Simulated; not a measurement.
**BH$_{3}$···Cl (doublet): density, localisation and related maps**

| atom | x (Å) | y (Å) | z (Å) |
| --- | --- | --- | --- |
| B | 0.0000 | 0.0000 | 0.0153 |
| H | 0.0000 | 0.0000 | 1.2539 |
| H | 1.0631 | 0.0000 | -0.5428 |
| H | -1.0631 | 0.0000 | -0.5428 |
| Cl | 0.0000 | 0.0000 | 3.1763 |

Method: UKS CAM-B3LYP-D4/def2-SVP.

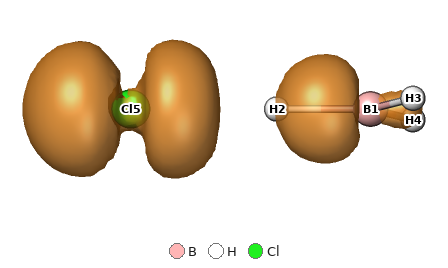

Figure 1. Isosurface of the spin density (α minus β) at +0.04 e/Å³ (orange), seen from one side.

Describe the spin distribution.

The unpaired spin (1 electron) lies mostly on Cl5 (about 0.8) and B1 (about 0.1), in electrons by Hirshfeld's partition.

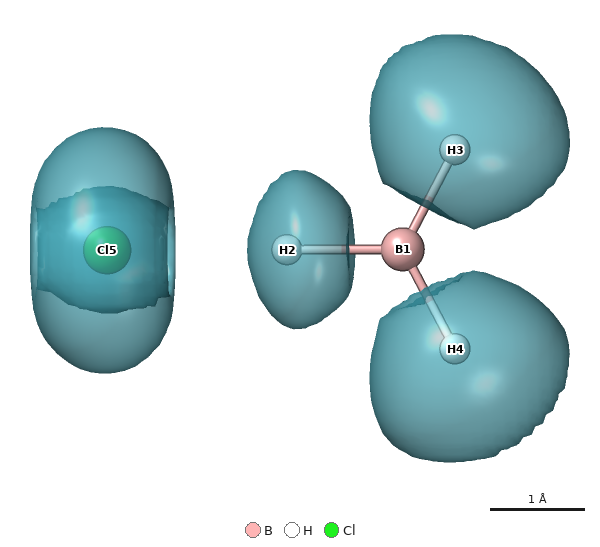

Figure 2. Isosurface of the ELF at 0.8 (cyan), seen across its widest extent. Only the valence region is drawn (cores and ρ < 0.01 e/Å³ removed).

Describe the localisation domains.

The surface consists of three regions around hydrogen nuclei and one region wrapped around Cl (its valence shell). Along the contacts the grid gives the following. Cl5···H2 (1.92 Å): the ELF climbs to about 1 towards the hydrogen, whose own shell it is. B–H (1.20 Å): the ELF climbs to about 1 towards the hydrogen; a covalent bond by its length.

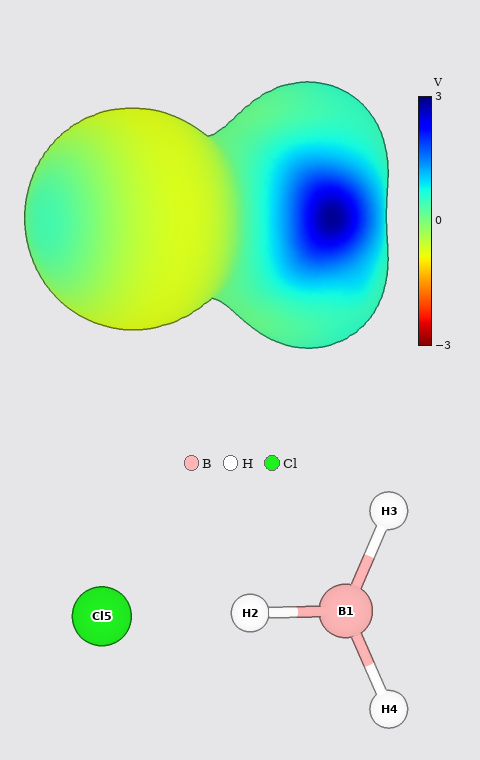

Figure 3. The molecular electrostatic potential painted on the density surface at 0.002 e/bohr³, seen at a tilt; red is negative and blue positive. The bare structure is drawn below in the same view.

Which sites attract a positive test charge, and which a negative one?

A positive charge is drawn to the negative regions and a negative charge to the positive ones. The most negative region (about −0.7 V) lies over Cl5, the most positive (about +2.7 V) over B1.

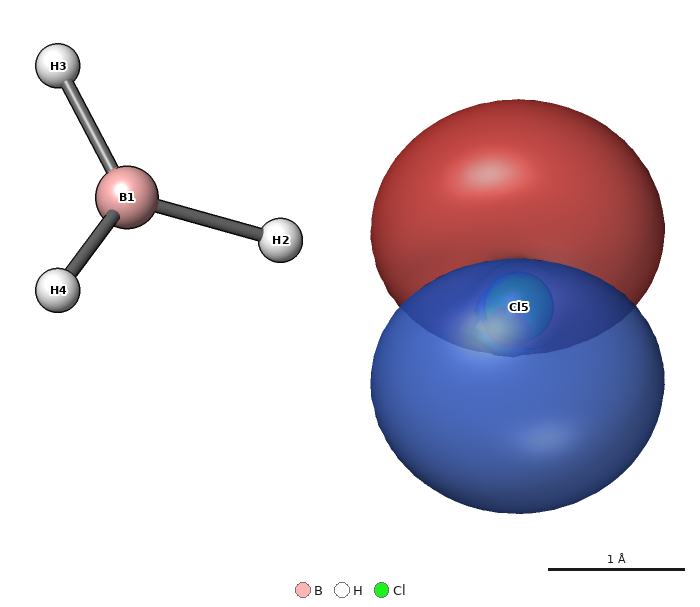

Figure 4. The HOMO−1 (α) at ±0.15 Å⁻³ᐟ² (red and blue are the two phases), seen at an oblique angle.

Where does this orbital lie, and at what energy?

By Hirshfeld shares it lies mainly on Cl5 (about 100 %); it is symmetric in the molecular plane (an in-plane orbital: σ, lone-pair or in-plane π type); largely a lone pair of Cl5. Its energy is −10.25 eV.

Cost: the CAM-B3LYP-D4/def2-SVP relaxation behind this (5 atoms in its input) took 20 s on one thread of Arm Neoverse V1, with a peak memory of 0.12 GiB. Launch command: `dft run input.yaml --threads 1 --pin off --max-ram 2048MiB --backend cpu --events-out ev --progress --plain --runs-dir out`. The host was shared, so the time is rough. The program was a development build.
